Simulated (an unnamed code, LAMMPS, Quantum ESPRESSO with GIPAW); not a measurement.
# From local structure to NMR parameters in Al6Sr5O14

The model is an aluminate glass of 25 atoms, Al6Sr5O14, relaxed by DFT.

```
Al Sr O
1.0
     7.20568    0.38987    0.16924
     0.38987    7.20090   -0.22355
     0.16924   -0.22355    7.27272
Al Sr O
6 5 14
Cartesian
  1.7874 5.7540 2.9256
  7.3874 3.6904 3.7462
  5.2261 6.3384 6.4622
  6.6686 0.9024 4.8642
  3.9409 4.3950 1.1541
  5.0492 6.0242 3.4907
  5.9906 1.2004 1.5483
  2.1945 6.1697 6.2341
  2.5874 1.2182 2.1033
  4.0213 3.2299 4.9646
  0.2968 4.0622 0.5184
  1.0993 6.2285 1.3544
  6.3676 4.9738 3.1310
  5.2488 0.5100 3.7939
  3.5947 5.7792 2.4273
  5.2975 5.1783 0.2670
  4.4011 5.6191 5.0654
  4.2557 2.9654 2.1348
  2.7113 4.1391 -0.1178
  3.7024 0.2941 7.3383
  1.0996 -0.0390 4.2111
  6.6647 2.6815 5.0478
  0.4801 2.3105 2.1190
  1.6905 4.2397 3.9301
  6.7874 7.1968 6.1740
```

Atoms are numbered through the whole cell, in this order.

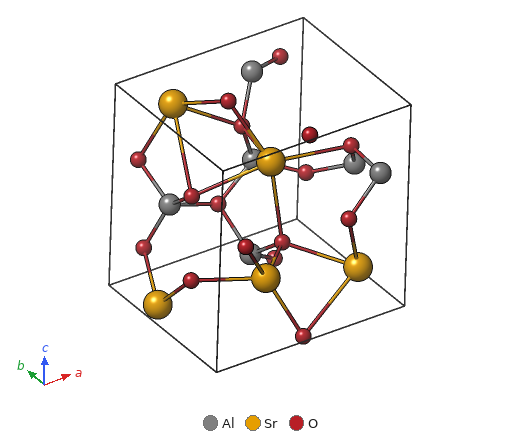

The relaxed model (aluminium grey, strontium orange, oxygen red). Bonds to atoms that aren't drawn are left out. Some periodic images of atoms are drawn too.

| atom | surroundings | further | mean bond (Å) | bridge angle (°) |
| --- | --- | --- | --- | --- |
| Al1 | Al[4] | next 4 Al (an anion bridges three) | 1.816 | 118 |
| Al2 | Al[4] | next 3 Al | 1.787 | 125 |
| Al3 | Al[4] | next 3 Al | 1.774 | 120 |
| Al4 | Al[4] | next 4 Al | 1.801 | 120 |
| Al5 | Al[4] | next 3 Al (an anion bridges three) | 1.815 | 123 |
| Al6 | Al[4] | next 5 Al (an anion bridges three) | 1.770 | 127 |
| Sr7 | Sr[6] | - | 2.599 | - |
| Sr8 | Sr[7] | - | 2.634 | - |
| Sr9 | Sr[6] | - | 2.619 | - |
| Sr10 | Sr[5] | - | 2.656 | - |
| Sr11 | Sr[5] | - | 2.488 | - |
| O12 | non-bridging Al-O | near 4 Sr | 1.780 | - |
| O13 | bridging Al-O-Al | near 1 Sr | 1.737 | 145 |
| O14 | bridging Al-O-Al | near 1 Sr | 1.805 | 119 |
| O15 | O on 3 (AlAlAl) | near 1 Sr | 1.869 | - |
| O16 | bridging Al-O-Al | near 1 Sr | 1.785 | 123 |
| O17 | bridging Al-O-Al | near 2 Sr | 1.762 | 116 |
| O18 | non-bridging Al-O | near 3 Sr | 1.762 | - |
| O19 | non-bridging Al-O | near 3 Sr | 1.787 | - |
| O20 | non-bridging Al-O | near 3 Sr | 1.746 | - |
| O21 | bridging Al-O-Al | near 2 Sr | 1.791 | 124 |
| O22 | bridging Al-O-Al | near 1 Sr | 1.794 | 119 |
| O23 | non-bridging Al-O | near 3 Sr | 1.787 | - |
| O24 | bridging Al-O-Al | near 2 Sr | 1.816 | 112 |
| O25 | bridging Al-O-Al | near 2 Sr | 1.803 | 120 |

**Question.** What NMR parameters does DFT with PBE give for these sites (GIPAW shieldings, PAW field gradients)?

To turn shieldings into shifts, lines fitted to measured solids are used. 27Al: δ = (560.1 − σ) / 0.902, zero at aqueous Al3+, fitted to 7 measured sites in Al2O3, Al2PO4(OH)3, Al2SiO5, AlOOH, AlPO4 and Na2Al2B2O7, with a scatter of 4.0 ppm (standard error over the points kept). Those crystals were relaxed in atoms and cell by the unnamed code on the PAW set used for this model (soft_1). The σ that goes into the line is σ_iso plus the shape term of a spherical sample, 7.7 ppm here. Of the shifts, all of 27Al (fitted from 12.6 to 70.3 ppm) lie beyond the fitted range, where the error can exceed the scatter.

σ_iso holds no macroscopic shape term. C_Q is for 17O, 87Sr and 27Al.

| atom | σ_iso (ppm) | span (ppm) | δ_iso (ppm) | C_Q (MHz) | η_Q |
| --- | --- | --- | --- | --- | --- |
| Al1 | 474.4 | 81.1 | 86.4 | 10.39 | 0.94 |
| Al2 | 477.0 | 26.8 | 83.5 | -3.79 | 0.40 |
| Al3 | 469.2 | 23.0 | 92.2 | -3.84 | 0.74 |
| Al4 | 476.3 | 27.2 | 84.3 | 4.82 | 0.54 |
| Al5 | 477.2 | 71.2 | 83.4 | 10.88 | 0.78 |
| Al6 | 474.5 | 29.4 | 86.4 | -4.68 | 0.96 |
| Sr7 | 2734 | 194 | - | 58.7 | 0.52 |
| Sr8 | 2738 | 198 | - | 60.2 | 0.68 |
| Sr9 | 2737 | 271 | - | 81.9 | 0.66 |
| Sr10 | 2949 | 148 | - | -49.9 | 0.51 |
| Sr11 | 2702 | 407 | - | -92.2 | 0.54 |
| O12 | 33.8 | 101.2 | - | -2.48 | 0.65 |
| O13 | 171.1 | 40.8 | - | -2.35 | 0.62 |
| O14 | 152.3 | 88.9 | - | -2.75 | 0.32 |
| O15 | 177.7 | 31.2 | - | 3.36 | 0.29 |
| O16 | 133.2 | 124.6 | - | -2.82 | 0.36 |
| O17 | 128.2 | 65.6 | - | 1.55 | 0.55 |
| O18 | 47.2 | 82.2 | - | -1.89 | 0.97 |
| O19 | 37.6 | 116.4 | - | -2.02 | 0.29 |
| O20 | 32.0 | 116.0 | - | -1.36 | 0.16 |
| O21 | 165.3 | 50.2 | - | -2.32 | 0.94 |
| O22 | 192.3 | 25.6 | - | -2.16 | 0.38 |
| O23 | -22.8 | 127.7 | - | -2.24 | 0.23 |
| O24 | 165.1 | 56.4 | - | -2.26 | 0.91 |
| O25 | 160.0 | 36.6 | - | -2.17 | 0.69 |

Non-bridging oxygens have smaller couplings than bridging ones (mean P_Q 2.1 against 2.4 MHz). The 87Sr classes overlap, and bond length explains only part of their spread (correlation with the shift (read from the shieldings) -0.61 over 5 atoms). A cell this small, quenched at 50 K/ps, samples local units but gives no reliable shares of them. Strain and the lack of motion tend to raise the couplings of tetrahedral and modifier sites above measured ones. Non-bridging oxygen on aluminium is rare in real glasses unless modifiers are in large excess, and a fast quench makes more of it. In tests on four oxide crystals this set-up gave field gradients 4 to 9 % above those of a second PAW code at oxygen, and 6 % below at Al in corundum. Semilocal functionals place the empty d states of Sr too low, which deshields neighbouring O and F too much. The k mesh (2×2×2, shifted) is coarse and was not converged for this cell.

Wall times in the study that this comes from, which may hold more runs than are used here (PBE, Sr5Al6O14, 25 atoms, k-mesh 2×2×2), on shared hosts:

| program | run | cutoff | hardware | wall time |
| --- | --- | --- | --- | --- |
| unnamed code | SCF and fields at the nuclei | 420 eV | 4 threads of Arm Neoverse V1 | 10 s |

Each time is that of one step. Some steps read the files of earlier runs, which need not all be listed here.

[Logs are printed without paths, hosts, clocks, repeated set-up lines and the standing remarks that a program may print on its own settings, such as how far it seeks lower states.]

[Hosts, paths, dates, database ids (printed as entryN), source tags and the programs' standing remarks are cut or masked in the printed files.]

[Where a shifted k mesh is named, it is that of the shielding runs; field gradients and relaxations by the unnamed code can have run on the unshifted mesh.]

[This study's Quantum ESPRESSO runs used a patched development version (8.0dev).]
